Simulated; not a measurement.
Geometry relaxation, with input and output: ThCo (part 1 of 2)

- system: ThCo (Cmcm, 4 atoms in the cell)
- method: DFT PBE, scalar-relativistic, plane waves, PAW, spin-polarised

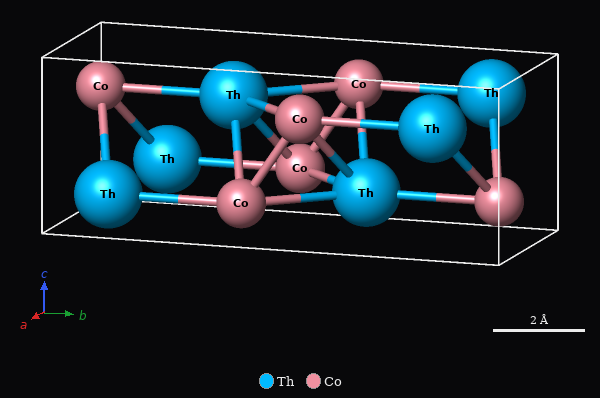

*The starting structure (ball-and-stick view of the cell 2 times as large as that of the calculation, set on its symmetry axes, seen slightly off an axis).*

Near neighbours in the crystal (not all of them lie inside the picture): Th has 7 Co at 2.95 to 3.09 Å; Co has 2 Co at 2.40 Å and 7 Th at 2.95 to 3.09 Å.

## Key numbers

- outcome: converged
- space group (tolerance 0.01 Å): Cmcm (63)
- electrons treated: 58
- free energy: −36720.9862 eV
- Fermi energy: 16.573 eV
- gap on the k-point mesh: none (metallic)
- net moment of the cell: 0.00 μB
- integrated absolute moment: 0.00 μB
- pressure: −2.10 GPa
- final volume: 84.64 Å³
- largest force (length of the vector) at the end: 0.005 eV/Å
- final cell: a = 5.950 Å, b = 5.950 Å, c = 4.000 Å, α = 90.00°, β = 90.00°, γ = 143.30°
- hardware: 4 threads of Intel Xeon (Granite Rapids), 64 GiB of memory available, shared host
- wall time: 91 s (CPU time 5.8 min)
- peak memory: 0.98 GiB

## Remarks

The program warns: some starting moments were not kept. Spin–orbit coupling is left out, which matters for Th.

## The input
```yaml
crystal:
  lattice:
    - [2.0104617146, -5.3127169746, 0.0]
    - [2.0104617146, 5.3127169746, 0.0]
    - [0.0, 0.0, 3.962058255]
  atoms:
    - { symbol: Th, position: [0.85475, 0.14525, 0.25] }
    - { symbol: Th, position: [0.14525, 0.85475, 0.75] }
    - { symbol: Co, position: [0.564, 0.436, 0.25], spin: 0.05 }
    - { symbol: Co, position: [0.436, 0.564, 0.75], spin: 0.05 }
basis:
  ecutwfc: 420
  ecutrho_ratio: 4
kpoints:
  mp_grid: { grid: [10, 10, 8] }
hamiltonian:
  xc: pbe
scf:
  occupations: { method: gaussian, width: 0.05 }
  lower_state_search: "off"
output:
  forces: true
  stress: true
  eigenvalues: true
  populations: true
magnetization:
  spin_polarized: true
relax:
  f_tol: 0.02
  max_steps: 40
  cell: { stress_tol: 0.2, fix: [volume] }
checkpoint:
  read: start.run
  write: ck
  compress: false
  write_wavefunctions: false
  write_every: 100000
```

Launched with:
```bash
dft run input.yaml --threads 4 --pin off --max-ram 9216MiB --backend cpu --events-out ev --progress --plain --runs-dir out
```

## Log
```
Warning: checkpoint.read: spin seed differs: saved 1441afe64085…, current bdc9b799d51d…; the loaded state replaces the seed-built initial guess (but the starting_ns of a DFT+U solve that opens without the state's occupation matrices), so the run may converge into the producing seed's basin, or, where the symmetry group that follows from this deck's starting moments and starting_ns does not hold the saved magnetisation, lose that magnetisation at its first build. Where atoms have moved since the state was saved, this difference can also decide whether moments are moved with them. A self-consistent run of this deck without the state starts from its starting moments and, under a DFT+U term, its starting_ns
Th: projections on atomic orbitals take those of the free atom [Xe 4f14 5d10] 5f0 6s2 6p6 6d2 7s2, of charge +0.00 (hamiltonian.pseudopotentials.projection_atoms); the dataset's partial waves leave at most 9.8e-5 of an orbital's norm unspanned inside its sphere
Engine: dft, x86_64-unknown-linux-gnu
Pseudopotentials: kind: paw
Pseudopotential: Th, paw, valence charge 12, recommended cutoff 420 eV (normal), Th.paw
Pseudopotential: Co, paw, valence charge 17, recommended cutoff 420 eV (normal), Co.paw
Functional definition: PBE
  parameter kappa = 0.804
  parameter beta = 0.06672455060314922
  exchange = pbe_x(kappa = kappa, mu = beta*pi^2/3)
  correlation = pbe_c(beta = beta)
Crystal: 4 atoms, lattice volume = 84.638 Å³
Basis set: ecut = 420 eV, 1659 PW (Γ), exchange–correlation on 80×80×54 points (8 copies of the dense FFT grid, shifted against one another)
Bands: 35, of which v1, the nominal top of the filled ones, is band 29 counted from 1 (28 counted from 0)
Symmetry: 8 space group operations
Space group: Cmcm (ITA 63), of the structure as read, at distance tolerance 4.4e-5 Å
Magnetic group: BNS 63.457 (UNI 555), of the structure as read, at distance tolerance 4.4e-5 Å
k-points: 155 of 800
Non-local potential: Th, projectors of the file, l = 0: 3, l = 1: 2, l = 2: 2, l = 3: 3
Non-local potential: Co, projectors of the file, l = 0: 3, l = 1: 2, l = 2: 3, l = 3: 1
PAW form: soft (Blöchl's): semilocal exchange-correlation on the pseudo side does not see the compensation charge
PAW one-centre angular grid: Th, 590 points (default); XC on 64 Gauss nodes
PAW one-centre angular grid: Co, 590 points (default); XC on 64 Gauss nodes
Initial density: read from a saved state, or passed on in memory by an earlier SCF of this step, an earlier step, the calling program or the single point that the run made first
Stability of the state it starts from, as read at its close in the collinear treatment: not read negative (Ritz values of 1 − χ₀K, real part plus size of imaginary part, from 0.12 to 0.12, by its mixing steps under the symmetry group of the SCF that read it); its run was given moments
Starting moments: Σ|m| = 0.1 μB on 2 of 4 sites; this step starts from the density that it was given
Initial wavefunctions: pseudopotential atomic-orbital guess
Functional: x = pbe(κ = 0.804, μ = 0.2195149727645171), c = pbe(β = 0.06672455060314922)
iter 1 solved again at ethr=6.52e-6 eV; its pass at ethr=3.10e-3 eV (dr2=3.78e-3 eV) is discarded
SCF iter   1: F=—  HF=-36720.501312 eV  |F-HF|=—  |Δ(HF+E_count)|=         —  Δρ=1.18e-6 (↑1.18e-6 ↓1.16e-6)  dr2=5.71e-9  dr2_m=1.57e-12  M=0.000 μB ∫|m|=0.000 μB  β_m=0.30  ethr=6.52e-6  ⟨swp⟩=2.8  Hψ=67779  notcnv=0
eigensolver tolerance schedule: the retry pair's looser diagonalisation over-reported the residual by 662919.76 of it (diagonalisation noise at an unbounded share of the residual, at the tolerance the schedule requests for it); recorded, not acted on — ethr = c·dr2/N_el stays at c = 1.0e-1
preconditioner: auto → Kerker (q_TF=auto, 2.562 Å⁻¹)  [metal: Δε(μ)=0.007 eV  Ē_g=7.779 eV  σ=0.050 eV  W_gap=0.08  n_scr=26 (ndim 8)  ℏωp=24.9 eV  f_vac=0.000  D(μ)=7.17/eV (n_scr^D=88)]
spin=Collinear: Kerker preconditioning applied to the charge; magnetization (m = ρ↑ − ρ↓) channel mixes plain (no charge-response kernel on spin).
SCF iter   2: F=—  HF=-36720.501313 eV  |F-HF|=—  |Δ(HF+E_count)|=   1.05e-6  Δρ=2.18e-6 (↑2.13e-6 ↓2.18e-6)  dr2=1.45e-8  dr2_m=1.31e-12  M=0.000 μB ∫|m|=0.000 μB  β_m=0.30  ethr=9.84e-12  ⟨swp⟩=10.5  Hψ=59721  notcnv=0
SCF iter   3: F=-36720.501313 eV  HF=-36720.501313 eV  |F-HF|=4.37e-11  |Δ(HF+E_count)|=  6.26e-10  Δρ=3.06e-7 (↑3.06e-7 ↓2.60e-7)  dr2=1.19e-10  dr2_m=1.32e-12  M=0.000 μB ∫|m|=0.000 μB  ethr=9.84e-12  ⟨swp⟩=1.6  Hψ=26550  notcnv=0
WARN: the starting moments were not kept: the SCF closed with an absolute magnetisation of 3.5e-5 μB, where they sum to 0.1 μB in size (2 sites). That is at most 0.1 of that sum. Measured as dr2_m measures the in/out step, that magnetisation stands 7.2e-10 eV from none, at or under the dr2_threshold of 1.0e-7 eV: it is no larger than a step whose dr2_m would equal this threshold. The system may hold no moment; this SCF shows only that its start led to no more than that. This SCF took its magnetisation from a saved state (the deck's checkpoint.read, a session's seed or a resume), or from the single point or search that the run made first, and not from the starting moments. Where the run's atoms have moved since that state, how it is taken is a key of its own (checkpoint.density_extrapolation: follow_atoms, where typed, takes the whole of its magnetisation to them with its atoms, but for some exceptions; the density_extrapolation keyword of a session's seed is the same key). To be rid of a resumed run's state, run its deck in a fresh run directory. To be rid of the state of a single point that the run made first, give starting moments in the input or, where a deck that gives them still makes one, type scf.lower_state_search: off. To try another start, run it without that state.
SCF 1 converged in 3 iterations: F = -36720.501313 eV  dr2 = 1.19e-10
  greatest PAW one-centre occupation: 1.000 electrons in one spin orbital (limit 2), on the Co atom at site 3 (counted from 0), in its partial waves of l = 1
relax step   1: F+E_penalty+E_count = -36720.50131287 eV  Δ(F+E_penalty+E_count) = +0.000e0 eV  max|allowed force component| = 4.632e-1 eV/Å  Δτ_max = 0.0000 Å  P = -1.246 GPa  Ω = 84.638 Å³  fix = [volume]  reactions: volume -1.246 GPa  (3 SCF iters, dr2 threshold 1.00e-7 eV, accepted)
Basis set: ecut = 420 eV, 1643 PW (Γ), exchange–correlation on 80×80×54 points (8 copies of the dense FFT grid, shifted against one another)
Initial density: handed on by an earlier stage of this run
Initial wavefunctions: those handed on with the density
iter 1 solved again at ethr=1.21e-3 eV; its pass at ethr=3.10e-3 eV (dr2=7.03e-1 eV) is discarded
SCF iter   1: F=—  HF=-36720.632099 eV  |F-HF|=—  |Δ(HF+E_count)|=         —  Δρ=1.14e-2 (↑1.14e-2 ↓1.14e-2)  dr2=6.98e-1  dr2_m=4.07e-5  M=0.000 μB ∫|m|=0.001 μB  β_m=0.30  ethr=1.21e-3  ⟨swp⟩=1.0  Hψ=63529  notcnv=0
preconditioner: auto → Kerker (q_TF=auto, 2.562 Å⁻¹)  [metal: Δε(μ)=0.014 eV  Ē_g=7.842 eV  σ=0.050 eV  W_gap=0.16  n_scr=26 (ndim 8)  ℏωp=24.9 eV  f_vac=0.000  D(μ)=5.28/eV (n_scr^D=50)]
spin=Collinear: Kerker preconditioning applied to the charge; magnetization (m = ρ↑ − ρ↓) channel mixes plain (no charge-response kernel on spin).
SCF iter   2: F=—  HF=-36720.635510 eV  |F-HF|=—  |Δ(HF+E_count)|=   3.41e-3  Δρ=1.78e-2 (↑1.78e-2 ↓1.78e-2)  dr2=8.03e-1  dr2_m=2.00e-5  M=0.000 μB ∫|m|=0.000 μB  β_m=0.15  ethr=1.20e-3  ⟨swp⟩=3.1  Hψ=16530  notcnv=0  defer=2
SCF iter   3: F=—  HF=-36720.596577 eV  |F-HF|=—  |Δ(HF+E_count)|=   3.89e-2  Δρ=5.33e-3 (↑5.33e-3 ↓5.32e-3)  dr2=1.22e-1  dr2_m=1.89e-5  M=0.000 μB ∫|m|=0.000 μB  β_m=0.28  ethr=1.20e-3  ⟨swp⟩=2.1  Hψ=13446  notcnv=0  defer=122
SCF iter   4: F=—  HF=-36720.576282 eV  |F-HF|=—  |Δ(HF+E_count)|=   2.03e-2  Δρ=2.67e-3 (↑2.67e-3 ↓2.66e-3)  dr2=2.19e-2  dr2_m=7.95e-7  M=0.000 μB ∫|m|=0.000 μB  β_m=0.48  ethr=2.10e-4  ⟨swp⟩=2.2  Hψ=15777  notcnv=0  defer=296
SCF iter   5: F=—  HF=-36720.573752 eV  |F-HF|=—  |Δ(HF+E_count)|=   2.53e-3  Δρ=5.05e-4 (↑5.05e-4 ↓5.04e-4)  dr2=1.06e-3  dr2_m=1.08e-8  M=-0.000 μB ∫|m|=0.000 μB  β_m=0.65  ethr=3.78e-5  ⟨swp⟩=2.1  Hψ=15698  notcnv=0  defer=308
SCF iter   6: F=—  HF=-36720.573634 eV  |F-HF|=—  |Δ(HF+E_count)|=   1.18e-4  Δρ=1.16e-4 (↑1.16e-4 ↓1.16e-4)  dr2=4.82e-5  dr2_m=6.65e-9  M=-0.000 μB ∫|m|=0.000 μB  β_m=0.74  ethr=1.83e-6  ⟨swp⟩=2.1  Hψ=13708  notcnv=0  defer=308
SCF iter   7: F=—  HF=-36720.573636 eV  |F-HF|=—  |Δ(HF+E_count)|=   2.27e-6  Δρ=2.08e-4 (↑2.08e-4 ↓2.08e-4)  dr2=1.30e-4  dr2_m=1.48e-10  M=-0.000 μB ∫|m|=0.000 μB  β_m=0.74  ethr=8.32e-8  ⟨swp⟩=2.0  Hψ=14417  notcnv=0  defer=308
SCF iter   8: F=—  HF=-36720.573631 eV  |F-HF|=—  |Δ(HF+E_count)|=   5.28e-6  Δρ=1.52e-5 (↑1.48e-5 ↓1.52e-5)  dr2=6.64e-7  dr2_m=3.92e-11  M=-0.000 μB ∫|m|=0.000 μB  β_m=0.87  ethr=8.32e-8  ⟨swp⟩=2.0  Hψ=13546  notcnv=0  defer=308
SCF iter   9: F=—  HF=-36720.573631 eV  |F-HF|=—  |Δ(HF+E_count)|=   1.11e-7  Δρ=1.79e-5 (↑1.75e-5 ↓1.79e-5)  dr2=8.55e-7  dr2_m=2.17e-11  M=-0.000 μB ∫|m|=0.000 μB  β_m=0.87  ethr=6.90e-10  ⟨swp⟩=11.3  Hψ=51422  notcnv=0
iter 10 did not close the SCF: its close was put off until two iterations running show no level that it waits for move by more than its bar (scf_convergence_deferred on its scf_iter line)
SCF iter  10: F=-36720.573631 eV  HF=-36720.573631 eV  |F-HF|=9.90e-10  |Δ(HF+E_count)|=   3.61e-8  Δρ=1.19e-6 (↑1.19e-6 ↓1.01e-6)  dr2=2.43e-9  dr2_m=1.25e-11  M=-0.000 μB ∫|m|=0.000 μB  β_m=0.81  ethr=6.90e-10  ⟨swp⟩=2.7  Hψ=33456  notcnv=0
SCF iter  11: F=-36720.573631 eV  HF=-36720.573631 eV  |F-HF|=5.14e-9  |Δ(HF+E_count)|=  2.18e-10  Δρ=1.57e-6 (↑1.57e-6 ↓1.36e-6)  dr2=6.18e-9  dr2_m=8.95e-12  M=-0.000 μB ∫|m|=0.000 μB  ethr=4.19e-12  ⟨swp⟩=1.0  Hψ=25453  notcnv=0
the starting moments were not kept: the SCF closed with an absolute magnetisation of 1.4e-5 μB, where they sum to 0.1 μB in size (2 sites). That is at most 0.1 of that sum. Measured as dr2_m measures the in/out step, that magnetisation stands 1.4e-10 eV from none, at or under the dr2_threshold of 4.0e-7 eV: it is no larger than a step whose dr2_m would equal this threshold.
SCF 2 converged in 11 iterations: F = -36720.573631 eV  dr2 = 6.18e-9
[... from here on the iterations of each SCF are left out, up to the last one ...]
relax step   2: F+E_penalty+E_count = -36720.57363067 eV  Δ(F+E_penalty+E_count) = -7.232e-2 eV  max|allowed force component| = 8.002e-1 eV/Å  Δτ_max = 0.0769 Å  P = -0.123 GPa  Ω = 84.638 Å³  energy of the carried Pulay correction = -1.409e-17 eV  fix = [volume]  reactions: volume -0.123 GPa  (11 SCF iters, dr2 threshold 4.00e-7 eV, accepted)
Basis set: ecut = 420 eV, 1665 PW (Γ), exchange–correlation on 80×80×54 points (8 copies of the dense FFT grid, shifted against one another)
preconditioner: auto → Kerker (q_TF=auto, 2.562 Å⁻¹)  [metal: Δε(μ)=0.004 eV  Ē_g=7.955 eV  σ=0.050 eV  W_gap=0.05  n_scr=26 (ndim 8)  ℏωp=24.9 eV  f_vac=0.000  D(μ)=4.24/eV (n_scr^D=38)]
spin=Collinear: Kerker preconditioning applied to the charge; magnetization (m = ρ↑ − ρ↓) channel mixes plain (no charge-response kernel on spin).
the starting moments were not kept: the SCF closed with an absolute magnetisation of 4.8e-5 μB, where they sum to 0.1 μB in size (2 sites). That is at most 0.1 of that sum. Measured as dr2_m measures the in/out step, that magnetisation stands 1.3e-9 eV from none, at or under the dr2_threshold of 4.0e-7 eV: it is no larger than a step whose dr2_m would equal this threshold.
SCF 3 converged in 11 iterations: F = -36720.658581 eV  dr2 = 2.86e-8
relax step   3: F+E_penalty+E_count = -36720.65858073 eV  Δ(F+E_penalty+E_count) = -8.495e-2 eV  max|allowed force component| = 1.479e0 eV/Å  Δτ_max = 0.1606 Å  P = +0.776 GPa  Ω = 84.638 Å³  energy of the carried Pulay correction = +1.878e-17 eV  fix = [volume]  reactions: volume +0.776 GPa  (11 SCF iters, dr2 threshold 4.00e-7 eV, accepted)
Basis set: ecut = 420 eV, 1653 PW (Γ), exchange–correlation on 80×80×54 points (8 copies of the dense FFT grid, shifted against one another)
preconditioner: auto → Kerker (q_TF=auto, 2.562 Å⁻¹)  [metal: Δε(μ)=0.000 eV  Ē_g=7.866 eV  σ=0.050 eV  W_gap=0.00  n_scr=26 (ndim 8)  ℏωp=24.9 eV  f_vac=0.000  D(μ)=3.97/eV (n_scr^D=38)]
spin=Collinear: Kerker preconditioning applied to the charge; magnetization (m = ρ↑ − ρ↓) channel mixes plain (no charge-response kernel on spin).
the starting moments were not kept: the SCF closed with an absolute magnetisation of 8.4e-6 μB, where they sum to 0.1 μB in size (2 sites). That is at most 0.1 of that sum. Measured as dr2_m measures the in/out step, that magnetisation stands 3.7e-11 eV from none, at or under the dr2_threshold of 4.0e-7 eV: it is no larger than a step whose dr2_m would equal this threshold.
SCF 4 converged in 10 iterations: F = -36720.837389 eV  dr2 = 7.90e-8
relax step   4: F+E_penalty+E_count = -36720.83738892 eV  Δ(F+E_penalty+E_count) = -1.788e-1 eV  max|allowed force component| = 6.037e-1 eV/Å  Δτ_max = 0.0786 Å  P = -0.940 GPa  Ω = 84.638 Å³  energy of the carried Pulay correction = -4.696e-18 eV  fix = [volume]  reactions: volume -0.940 GPa  (10 SCF iters, dr2 threshold 4.00e-7 eV, accepted)
Basis set: ecut = 420 eV, 1605 PW (Γ), exchange–correlation on 80×80×54 points (8 copies of the dense FFT grid, shifted against one another)
preconditioner: auto → Kerker (q_TF=auto, 2.562 Å⁻¹)  [metal: Δε(μ)=0.004 eV  Ē_g=7.956 eV  σ=0.050 eV  W_gap=0.05  n_scr=26 (ndim 8)  ℏωp=24.9 eV  f_vac=0.000  D(μ)=3.50/eV (n_scr^D=30)]
spin=Collinear: Kerker preconditioning applied to the charge; magnetization (m = ρ↑ − ρ↓) channel mixes plain (no charge-response kernel on spin).
the starting moments were not kept: the SCF closed with an absolute magnetisation of 3.0e-5 μB, where they sum to 0.1 μB in size (2 sites). That is at most 0.1 of that sum. Measured as dr2_m measures the in/out step, that magnetisation stands 3.4e-10 eV from none, at or under the dr2_threshold of 4.0e-7 eV: it is no larger than a step whose dr2_m would equal this threshold.
SCF 5 converged in 12 iterations: F = -36720.940495 eV  dr2 = 2.81e-9
relax step   5: F+E_penalty+E_count = -36720.94049548 eV  Δ(F+E_penalty+E_count) = -1.031e-1 eV  max|allowed force component| = 4.435e-1 eV/Å  Δτ_max = 0.1882 Å  P = -1.929 GPa  Ω = 84.638 Å³  energy of the carried Pulay correction = -1.878e-17 eV  fix = [volume]  reactions: volume -1.929 GPa  (12 SCF iters, dr2 threshold 4.00e-7 eV, accepted)
Basis set: ecut = 420 eV, 1649 PW (Γ), exchange–correlation on 80×80×54 points (8 copies of the dense FFT grid, shifted against one another)
preconditioner: auto → Kerker (q_TF=auto, 2.562 Å⁻¹)  [metal: Δε(μ)=0.002 eV  Ē_g=7.927 eV  σ=0.050 eV  W_gap=0.03  n_scr=26 (ndim 8)  ℏωp=24.9 eV  f_vac=0.000  D(μ)=2.67/eV (n_scr^D=26)]
spin=Collinear: Kerker preconditioning applied to the charge; magnetization (m = ρ↑ − ρ↓) channel mixes plain (no charge-response kernel on spin).
the starting moments were not kept: the SCF closed with an absolute magnetisation of 2.2e-6 μB, where they sum to 0.1 μB in size (2 sites). That is at most 0.1 of that sum. Measured as dr2_m measures the in/out step, that magnetisation stands 1.9e-12 eV from none, at or under the dr2_threshold of 4.0e-7 eV: it is no larger than a step whose dr2_m would equal this threshold.
SCF 6 converged in 12 iterations: F = -36720.953209 eV  dr2 = 3.83e-9
relax step   6: F+E_penalty+E_count = -36720.95320940 eV  Δ(F+E_penalty+E_count) = -1.271e-2 eV  max|allowed force component| = 3.884e-1 eV/Å  Δτ_max = 0.0734 Å  P = -2.289 GPa  Ω = 84.638 Å³  energy of the carried Pulay correction = -4.696e-18 eV  fix = [volume]  reactions: volume -2.289 GPa  (12 SCF iters, dr2 threshold 4.00e-7 eV, accepted)
Basis set: ecut = 420 eV, 1637 PW (Γ), exchange–correlation on 80×80×54 points (8 copies of the dense FFT grid, shifted against one another)
preconditioner: auto → Kerker (q_TF=auto, 2.562 Å⁻¹)  [metal: Δε(μ)=0.012 eV  Ē_g=7.948 eV  σ=0.050 eV  W_gap=0.14  n_scr=26 (ndim 8)  ℏωp=24.9 eV  f_vac=0.000  D(μ)=3.21/eV (n_scr^D=26)]
spin=Collinear: Kerker preconditioning applied to the charge; magnetization (m = ρ↑ − ρ↓) channel mixes plain (no charge-response kernel on spin).
the starting moments were not kept: the SCF closed with an absolute magnetisation of 5.8e-6 μB, where they sum to 0.1 μB in size (2 sites). That is at most 0.1 of that sum. Measured as dr2_m measures the in/out step, that magnetisation stands 1.3e-11 eV from none, at or under the dr2_threshold of 4.0e-7 eV: it is no larger than a step whose dr2_m would equal this threshold.
SCF 7 converged in 9 iterations: F = -36720.983236 eV  dr2 = 1.39e-7
```
